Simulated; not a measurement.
# Simulated STM of Co monolayer on Ru(0001), started ferromagnetic, part 3 of 4

Wanted: filled- and empty-state images of Co monolayer on Ru(0001), started ferromagnetic.

Plane-wave DFT, PBE, built-in PAW (the session's first sound run).

So far, work function, upper face (eV): step 2 (relaxing the slab) 4.63; step 3 (band densities for the images) 4.63.

### 4. Another functional: hamiltonian.xc = "r2scan"

This step: plane-wave DFT, r2SCAN, built-in PAW; Tersoff-Hamann images, but for the change named below.

The geometry is kept and the functional is r2SCAN; other changes against the main runs: but for the change named below files and cutoff 420 → 500.

input.yaml reads:

```yaml
crystal:
  lattice:
    - [5.4, 0.0, 0.0]
    - [1.35, 2.3382685902, 0.0]
    - [0.0, 0.0, 25.3778410959]
  atoms:
    - { symbol: Ru, position: [0.0, 0.0, 0.3349378684] }
    - { symbol: Ru, position: [0.5, 0.0, 0.3349378684] }
    - { symbol: Ru, position: [0.33333333, 0.66666667, 0.4192003551] }
    - { symbol: Ru, position: [0.83333333, 0.66666667, 0.4192003551] }
    - { symbol: Ru, position: [-1.6e-09, 1.6e-09, 0.5041210067] }
    - { symbol: Ru, position: [0.4999999984, 1.6e-09, 0.5041210067] }
    - { symbol: Ru, position: [0.3333333302, 0.6666666698, 0.5887068702] }
    - { symbol: Ru, position: [0.8333333302, 0.6666666698, 0.5887068702] }
    - { symbol: Co, position: [6.7e-09, -6.7e-09, 0.6672226377], spin: 3.0 }
    - { symbol: Co, position: [0.5000000067, -6.7e-09, 0.6672226377], spin: 3.0 }
magnetization:
  spin_polarized: true
kpoints:
  mp_grid: { grid: [12, 24, 1] }
hamiltonian:
  xc: r2scan
scf:
  occupations: { method: fermi_dirac, width: 0.05 }
  convergence: { dr2_threshold: 1.0e-09 }
  n_extra_bands: 22
efield:
  axis: 3
  dipole_correction: true
  ramp_position: 0.97
  ramp_width: 0.06
output:
  band_densities: [{ e_range: [-0.7, 0] }, { e_range: [0, 0.7] }]
  write_potential: true
  write_density: true
  volumetric_format: npy
```

On the command line:

```
$ dft run input.yaml --threads 8 --pin off --max-ram 12288MiB --backend cpu --events-out ev --progress --plain --runs-dir out
```

Numbers of over 12 decimals in the logs are rounded to 6 here.

Log:

```text
[...]
Crystal: 10 atoms, lattice volume = 320.437 Å³
Basis set: ecut = 500 eV, 8041 PW (Γ), exchange–correlation on 160×80×768 points (64 copies of the dense FFT grid, shifted against one another)
Bands: 103, of which v1, the nominal top of the filled ones, is band 81 counted from 1 (80 counted from 0)
Symmetry: 4 space group operations
k-points: 85 of 288 (time reversal used)
[...]
Starting moments: Σ|m| = 6 μB on 2 of 10 sites
[...]
SCF iter   1: F=—  HF=-57386.349573 eV  |F-HF|=—  |Δ(HF+E_count)|=         —  Δρ=3.71e-2 (↑3.46e-2 ↓3.71e-2)  dr2=3.98e1  dr2_τ=1.63e-1  dr2_m=2.52e-1  M=5.028 μB ∫|m|=5.522 μB  β_m=1.00  ethr=3.10e-3  p=0.000 e·Å  D=7.59e-7 V/Å  ΔV_dip=-0.00 eV  dr2_dipole=1.05e1  V_vac-E_F(+/−)=6.20/6.20 eV  ⟨swp⟩=8.2  Hψ=78483  notcnv=0  defer=139
[...]
SCF iter  30: F=-57383.982419 eV  HF=-57383.982419 eV  |F-HF|=1.46e-11  |Δ(HF+E_count)|=   2.02e-9  Δρ=3.66e-7 (↑1.82e-7 ↓3.66e-7)  dr2=6.91e-10  dr2_τ=4.98e-12  dr2_m=4.88e-11  M=5.204 μB ∫|m|=6.669 μB  ethr=1.00e-12  p=0.042 e·Å  D=2.35e-2 V/Å  ΔV_dip=-0.60 eV  dr2_dipole=2.37e-10  V_vac-E_F(+/−)=4.47/5.07 eV  ⟨swp⟩=11.4  Hψ=72839  notcnv=0
SCF 1 converged in 30 iterations: F = -57383.982419 eV  dr2 = 6.91e-10
[...]
Symmetry: 2 space group operations
k-points: 146 of 288 (time reversal used)
[...]
SCF iter   4: F=—  HF=-57383.982418 eV  |F-HF|=—  |Δ(HF+E_count)|=   1.61e-7  Δρ=4.27e-6 (↑2.00e-6 ↓4.27e-6)  dr2=2.15e-7  dr2_τ=2.95e-9  dr2_m=1.23e-8  M=5.204 μB ∫|m|=6.669 μB  β_m=1.20  ethr=1.00e-12  p=0.042 e·Å  D=2.35e-2 V/Å  ΔV_dip=-0.60 eV  dr2_dipole=8.02e-8  V_vac-E_F(+/−)=4.47/5.07 eV  ⟨swp⟩=1.3  Hψ=101474  notcnv=0  κ⁻¹=9.4e-3(r=2)
[...]
this state was not tested for a lower state beside it, because the mixer in use, unlike msr1, does not test its closes by its own steps (another_mixer; see scf.mixing.algorithm and scf.lower_state_search)
SCF converged after 30 iterations
Magnetization: 5.2042 μB (83.6021 up, 78.3979 down)
Absolute magnetization: 6.6786 μB (∫|ρ↑−ρ↓|, with the PAW one-centre terms)
[...]
Per-site moments (μB) at R_I (Å): [(0.351665, 1.091587), (0.351665, 1.091587), (0.030274, 1.091587), (0.030274, 1.091587), (-0.149875, 1.094324), (-0.149875, 1.094324), (0.388687, 1.043576), (0.388687, 1.043576), (2.083775, 1.043576), (2.083775, 1.043576)]
Free energy (F): -57383.982419 eV
[...]
Internal energy: -57383.904518 eV  (E = F + TS)
E sigma→0 (E₀):  -57383.943468 eV
Entropy (-TS):   -0.077900 eV (-7.790 meV/atom)
Fermi energy:    6.451571 eV
Dipole field:    D = 0.023486 V/Å  (p = 0.041591 e·Å, saw-weighted, corrected)
Work function:   Φ+ = 4.4704 eV   Φ− = 5.0664 eV
[...]
--- Band table (eV; the first three rows and the last of 170) ---
  k-point 0 ↑: bands = [... 77 lower, 5.1845, 5.5622, 5.5622, 6.3649, 6.3925, 6.3925, 6.4297, 6.6657, ... 18 higher]
  k-point 1 ↑: bands = [... 77 lower, 5.1965, 5.5055, 5.5402, 6.2014, 6.3205, 6.3792, 6.4228, 6.4972, ... 18 higher]
  k-point 2 ↑: bands = [... 77 lower, 5.1357, 5.3490, 5.4879, 5.9057, 6.0002, 6.2562, 6.3333, 6.3442, ... 18 higher]
  k-point 84 ↓: bands = [... 77 lower, 6.5103, 6.6249, 6.6249, 7.3158, 7.3158, 7.6593, 7.6593, 7.8667, ... 18 higher]
--- Band densities, each state counted as filled ---
  window                                       electrons  max residual (eV)  cut levels
  e_range: [-0.7, 0]                 3.319444 + 3.822917             4.3e-6           0
  e_range: [0, 0.7]                  2.909722 + 4.565972             4.8e-4           0
```

Wall time 23 min (8 threads of Arm Neoverse N1, shared host); peak memory 7.6 GiB; 3 h of CPU time.

Numbers from this step:

```
energy at zero smearing        : -57383.9435 eV
total moment                   : 5.204 μB
work function, upper face      : 4.470 eV
work function, lower face      : 5.066 eV
dipole along the normal        : 0.04159 e·Å
decay constant at -0.7 V       : 1.127 Å⁻¹
decay constant at +0.7 V       : 1.048 Å⁻¹
step between the vacuum levels : -0.5960 eV
```

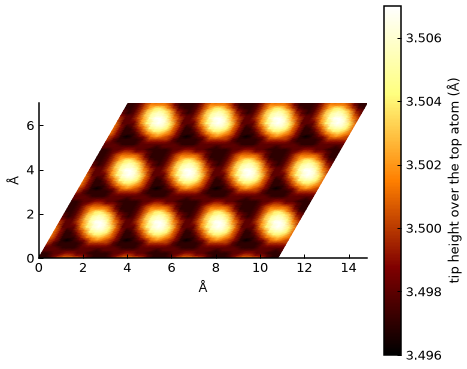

Tip height over the top atom over a1 and a2. Constant current at the density 8.552e-05 e/Å^3, sample bias -0.7 V. The cell is repeated, with its origin at the lower left corner.

The tip height over the top atom is 3.50 Å all over the map of a1 and a2.

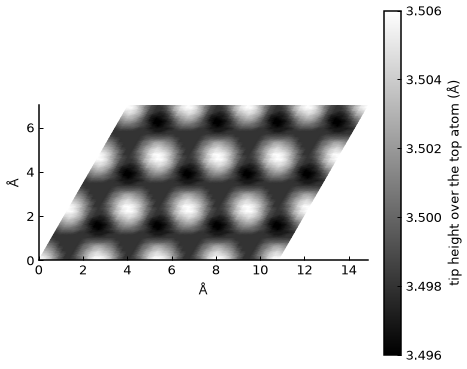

Tip height over the top atom over a1 and a2. Constant current at the density 1.898e-04 e/Å^3, sample bias +0.7 V. The cell is repeated, with its origin at the lower left corner.

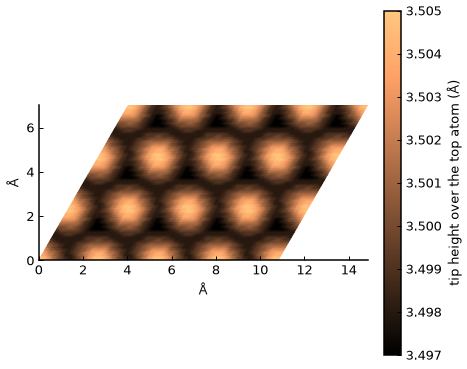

Tip height over the top atom over a1 and a2. Constant current at the density 1.770e-04 e/Å^3, sample bias +0.7 V, tip polarisation 0.4 along the up spin. The cell is repeated, with its origin at the lower left corner.

Site moment by atom:

| atom | site moment (μB) |
| --- | --- |
| Ru1 | 0.35 |
| Ru2 | 0.35 |
| Ru3 | 0.03 |
| Ru4 | 0.03 |
| Ru5 | -0.15 |
| Ru6 | -0.15 |
| Ru7 | 0.39 |
| Ru8 | 0.39 |
| Co9 | 2.08 |
| Co10 | 2.08 |

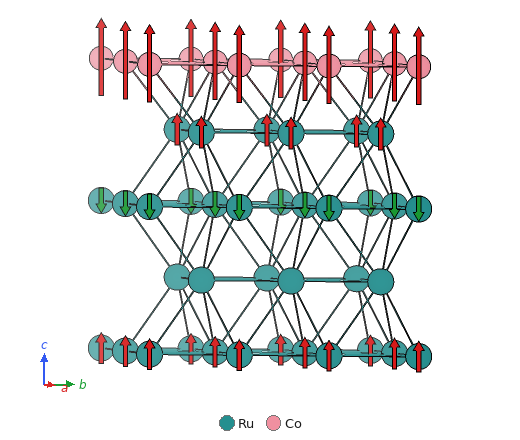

Site moment as arrows, the longest 2.08 μB. Up and down stand for the sign. Arrows give size and sign along the axis of quantisation, drawn up and down the page. Each arrow also spans its atom, so small moments look longer than they are. The two directions have two colours. 1×3×1 cells are drawn. Some periodic images of atoms are drawn too.

The work function comes to 4.47 eV, -0.16 eV from the first level.

### 5. Another functional: hamiltonian.xc = "rpbe"

This step: plane-wave DFT, RPBE, built-in PAW; Tersoff-Hamann images, but for the change named below.

The geometry is kept and the functional is RPBE; other changes against the main runs: but for the change named below files.

Edit input.yaml of step 4 so:

```diff
@@ -21,3 +21,3 @@
 hamiltonian:
-  xc: r2scan
+  xc: rpbe
 scf:
```

Log:

```text
[...]
Crystal: 10 atoms, lattice volume = 320.437 Å³
Basis set: ecut = 420 eV, 6271 PW (Γ)
Bands: 103, of which v1, the nominal top of the filled ones, is band 81 counted from 1 (80 counted from 0)
Symmetry: 4 space group operations
k-points: 85 of 288 (time reversal used)
[...]
Starting moments: Σ|m| = 6 μB on 2 of 10 sites
[...]
SCF iter   1: F=—  HF=-57349.726972 eV  |F-HF|=—  |Δ(HF+E_count)|=         —  Δρ=5.13e-2 (↑4.44e-2 ↓5.13e-2)  dr2=4.65e1  dr2_m=2.78e0  M=3.915 μB ∫|m|=4.275 μB  β_m=0.86  ethr=3.10e-3  p=0.000 e·Å  D=9.83e-7 V/Å  ΔV_dip=-0.00 eV  dr2_dipole=1.42e1  V_vac-E_F(+/−)=6.01/6.01 eV  ⟨swp⟩=8.1  Hψ=77022  notcnv=0  defer=138
[...]
SCF iter  19: F=-57345.936012 eV  HF=-57345.936012 eV  |F-HF|=2.18e-11  |Δ(HF+E_count)|=  3.27e-10  Δρ=1.19e-7 (↑6.63e-8 ↓1.19e-7)  dr2=7.80e-11  dr2_m=1.12e-11  M=3.759 μB ∫|m|=4.524 μB  ethr=1.00e-12  p=0.031 e·Å  D=1.73e-2 V/Å  ΔV_dip=-0.44 eV  dr2_dipole=9.03e-12  V_vac-E_F(+/−)=4.44/4.88 eV  ⟨swp⟩=11.1  Hψ=62932  notcnv=0
SCF 1 converged in 19 iterations: F = -57345.936012 eV  dr2 = 7.80e-11
[...]
SCF converged after 19 iterations
Magnetization: 3.7587 μB (82.8794 up, 79.1206 down)
Absolute magnetization: 4.5256 μB (∫|ρ↑−ρ↓|, with the PAW one-centre terms)
[...]
Per-site moments (μB) at R_I (Å): [(0.068097, 1.091587), (0.068097, 1.091587), (0.010188, 1.091587), (0.010188, 1.091587), (-0.080005, 1.094324), (-0.080005, 1.094324), (0.162405, 1.043576), (0.162405, 1.043576), (1.764253, 1.043576), (1.764253, 1.043576)]
Free energy (F): -57345.936012 eV
[...]
Internal energy: -57345.827081 eV  (E = F + TS)
E sigma→0 (E₀):  -57345.881547 eV
Entropy (-TS):   -0.108931 eV (-10.893 meV/atom)
Fermi energy:    6.598598 eV
Dipole field:    D = 0.017275 V/Å  (p = 0.030591 e·Å, saw-weighted, corrected)
Work function:   Φ+ = 4.4432 eV   Φ− = 4.8816 eV
[...]
--- Band table (eV; the first three rows and the last of 170) ---
  k-point 0 ↑: bands = [... 77 lower, 5.5595, 5.8594, 5.8594, 6.7053, 6.7143, 6.7229, 6.7229, 6.8495, ... 18 higher]
  k-point 1 ↑: bands = [... 77 lower, 5.6410, 5.8158, 5.8422, 6.5309, 6.6264, 6.7101, 6.7245, 6.7375, ... 18 higher]
  k-point 2 ↑: bands = [... 77 lower, 5.6019, 5.6830, 5.8037, 6.2747, 6.3003, 6.5454, 6.5813, 6.6763, ... 18 higher]
  k-point 84 ↓: bands = [... 77 lower, 6.5567, 6.6791, 6.6791, 7.0975, 7.0975, 7.5697, 7.5697, 7.6698, ... 18 higher]
--- Band densities, each state counted as filled ---
  window                                       electrons  max residual (eV)  cut levels
  e_range: [-0.7, 0]                 3.736111 + 4.184028             3.2e-6           0
  e_range: [0, 0.7]                  3.645833 + 5.274306             4.8e-4           0
```

Run time: 5.8 min. Hardware: 8 threads; peak memory 5.6 GiB; 44 min of CPU time.

Numbers from this step:

| Item | Value |
| --- | --- |
| energy at zero smearing | -57345.8815 eV |
| total moment | 3.759 μB |
| work function, upper face | 4.443 eV |
| work function, lower face | 4.882 eV |
| dipole along the normal | 0.03059 e·Å |
| decay constant at -0.7 V | 1.102 Å⁻¹ |
| decay constant at +0.7 V | 1.040 Å⁻¹ |
| step between the vacuum levels | -0.4384 eV |

The tip height over the top atom is 3.50 Å all over the map of a1 and a2.

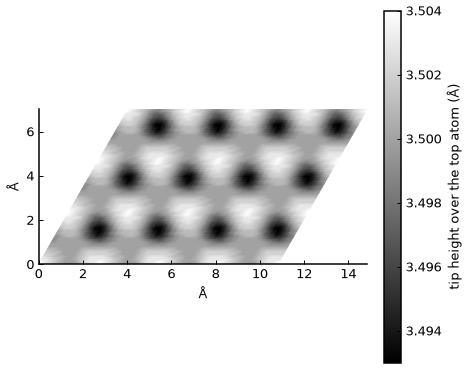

Tip height over the top atom over a1 and a2. Constant current at the density 1.299e-04 e/Å^3, sample bias -0.7 V, tip polarisation 0.4 along the up spin. The cell is repeated, with its origin at the lower left corner.

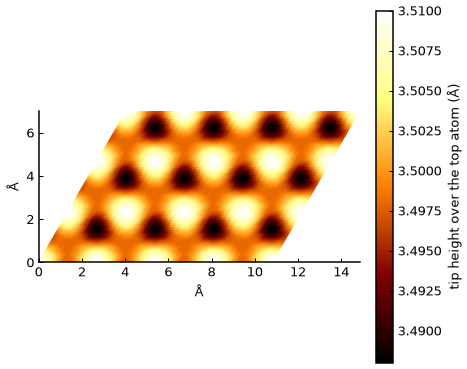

Tip height over the top atom over a1 and a2. Constant current at the density 2.200e-04 e/Å^3, sample bias +0.7 V. The cell is repeated, with its origin at the lower left corner.

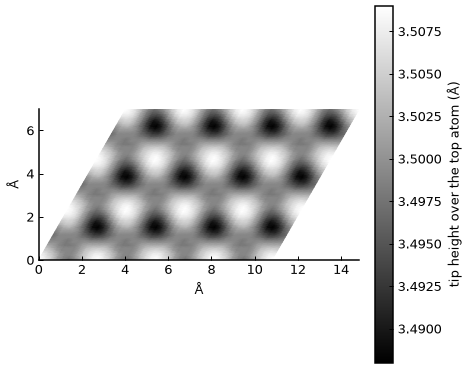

Tip height over the top atom over a1 and a2. Constant current at the density 2.007e-04 e/Å^3, sample bias +0.7 V, tip polarisation 0.4 along the up spin. The cell is repeated, with its origin at the lower left corner.

Site moment by atom:

| atom | site moment (μB) |
| --- | --- |
| Ru1 | 0.07 |
| Ru2 | 0.07 |
| Ru3 | 0.01 |
| Ru4 | 0.01 |
| Ru5 | -0.08 |
| Ru6 | -0.08 |
| Ru7 | 0.16 |
| Ru8 | 0.16 |
| Co9 | 1.76 |
| Co10 | 1.76 |

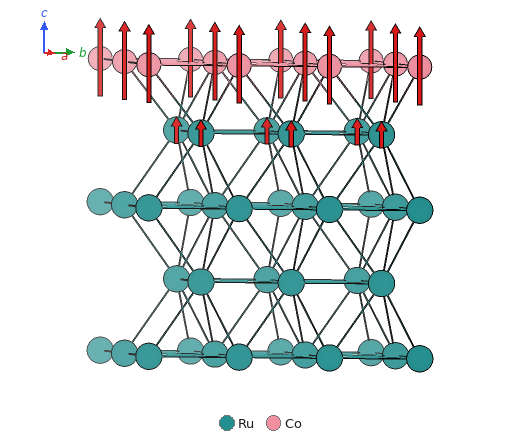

Site moment as arrows, the longest 1.76 μB. Up and down stand for the sign. Arrows give size and sign along the axis of quantisation, drawn up and down the page. Each arrow also spans its atom, so small moments look longer than they are. 1×3×1 cells are drawn. Some periodic images of atoms are drawn too.

The work function comes to 4.44 eV, -0.18 eV from the first level.

### 6. The same run with other settings

This step: plane-wave DFT, PBE, built-in PAW; Tersoff-Hamann images.

A run with a changed input: it repeats the earlier run that gave the images with kpoints.mp_grid.grid from [12, 24, 1] to [3, 6, 1]; its output block differs too.

Edit input.yaml of step 5 so:

```diff
@@ -19,5 +19,5 @@
 kpoints:
-  mp_grid: { grid: [12, 24, 1] }
+  mp_grid: { grid: [3, 6, 1] }
 hamiltonian:
-  xc: rpbe
+  xc: pbe
 scf:
```

Log:

```text
[...]
Crystal: 10 atoms, lattice volume = 320.437 Å³
Basis set: ecut = 420 eV, 6271 PW (Γ)
Bands: 103, of which v1, the nominal top of the filled ones, is band 81 counted from 1 (80 counted from 0)
Symmetry: 4 space group operations
k-points: 8 of 18 (time reversal used)
[...]
Starting moments: Σ|m| = 6 μB on 2 of 10 sites
[...]
SCF iter   1: F=—  HF=-57281.482140 eV  |F-HF|=—  |Δ(HF+E_count)|=         —  Δρ=5.24e-2 (↑4.48e-2 ↓5.24e-2)  dr2=4.51e1  dr2_m=2.66e0  M=4.161 μB ∫|m|=4.344 μB  β_m=0.98  ethr=3.10e-3  p=0.000 e·Å  D=9.83e-7 V/Å  ΔV_dip=-0.00 eV  dr2_dipole=1.32e1  V_vac-E_F(+/−)=6.03/6.03 eV  ⟨swp⟩=7.8  Hψ=7226  notcnv=0  defer=7
[...]
SCF iter  19: F=-57277.313307 eV  HF=-57277.313307 eV  |F-HF|=8.22e-10  |Δ(HF+E_count)|=  1.53e-10  Δρ=1.84e-7 (↑1.06e-7 ↓1.84e-7)  dr2=6.84e-10  dr2_m=3.77e-11  M=3.224 μB ∫|m|=4.053 μB  ethr=1.00e-12  p=0.024 e·Å  D=1.36e-2 V/Å  ΔV_dip=-0.35 eV  dr2_dipole=2.99e-10  V_vac-E_F(+/−)=4.55/4.90 eV  ⟨swp⟩=10.9  Hψ=5468  notcnv=0
SCF 1 converged in 19 iterations: F = -57277.313307 eV  dr2 = 6.84e-10
[...]
SCF converged after 19 iterations
Magnetization: 3.2243 μB (82.6122 up, 79.3878 down)
Absolute magnetization: 4.0544 μB (∫|ρ↑−ρ↓|, with the PAW one-centre terms)
[...]
Per-site moments (μB) at R_I (Å): [(0.043418, 1.091587), (0.043418, 1.091587), (-0.041860, 1.091587), (-0.041860, 1.091587), (-0.050214, 1.094324), (-0.050214, 1.094324), (0.100856, 1.043576), (0.100856, 1.043576), (1.622717, 1.043576), (1.622717, 1.043576)]
Free energy (F): -57277.313307 eV
[...]
Internal energy: -57277.195034 eV  (E = F + TS)
E sigma→0 (E₀):  -57277.254171 eV
Entropy (-TS):   -0.118272 eV (-11.827 meV/atom)
Fermi energy:    6.552963 eV
Dipole field:    D = 0.013641 V/Å  (p = 0.024156 e·Å, saw-weighted, corrected)
Work function:   Φ+ = 4.5538 eV   Φ− = 4.9000 eV
[...]
--- Band table (eV; the first three rows and the last of 16) ---
  k-point 0 ↑: bands = [... 77 lower, 5.6481, 5.7521, 5.7521, 6.6055, 6.6147, 6.6147, 6.6199, 6.7390, ... 18 higher]
  k-point 1 ↑: bands = [... 77 lower, 5.2298, 5.2366, 5.4209, 5.7498, 5.8006, 5.8183, 6.1201, 6.4977, ... 18 higher]
  k-point 2 ↑: bands = [... 77 lower, 5.8522, 6.1201, 6.2529, 6.2682, 6.6843, 6.7370, 6.7932, 6.8250, ... 18 higher]
  k-point 7 ↓: bands = [... 77 lower, 5.8263, 6.2209, 6.2209, 6.5610, 6.5610, 6.6395, 6.6395, 6.9491, ... 18 higher]
--- Band densities, each state counted as filled ---
  window                                       electrons  max residual (eV)  cut levels
  e_range: [-0.7, 0]                 2.111111 + 2.888889             3.3e-6           0
  e_range: [0, 0.7]                  5.000000 + 5.722222             3.7e-4           0
```

It took 32 s on 8 threads; peak memory 1.7 GiB.

| quantity | this run | earlier run | difference |
| --- | --- | --- | --- |
| work function, upper face (eV) | 4.554 | 4.626 | -0.072 |
| work function, lower face (eV) | 4.900 | 5.052 | -0.15 |
| dipole along the normal (e·Å) | 0.02416 | 0.02976 | -0.0056 |
| total moment (μB) | 3.224 | 3.656 | -0.43 |
| decay constant at -0.7 V (Å⁻¹) | 1.176 | 1.138 | 0.038 |
| corrugation at -0.7 V, setpoint from 3.5 Å (Å) | 0.01222 | 0.002919 | 0.0093 |
| corrugation at -0.7 V, setpoint from 3.5 Å, polarised tip (Å) | 0.01879 | 0.007378 | 0.011 |
| decay constant at +0.7 V (Å⁻¹) | 1.076 | 1.076 | -9.1e-5 |
| corrugation at +0.7 V, setpoint from 3.5 Å (Å) | 0.02120 | 0.02122 | -1.5e-5 |

What moves beyond 0.01 in its unit (for the dipole 0.5 % and 5e-5 e·Å, for corrugations under 0.1 Å a tenth of their size): dipole along the normal (-0.00561 e·Å), total moment (-0.432 μB), work function, lower face (-0.152 eV), work function, upper face (-0.0721 eV) and decay constant at -0.7 V (+0.0383 Å⁻¹), among others.

The change shows in the results, which are not taken further.

[end of part 3 of 4]

[Logs are printed without paths, hosts, clocks, repeated set-up lines and the standing remarks that a program may print on its own settings, such as how far it seeks lower states.]

[Hosts, paths, dates, database ids (printed as entryN), source tags and the programs' standing remarks are cut or masked in the printed files.]
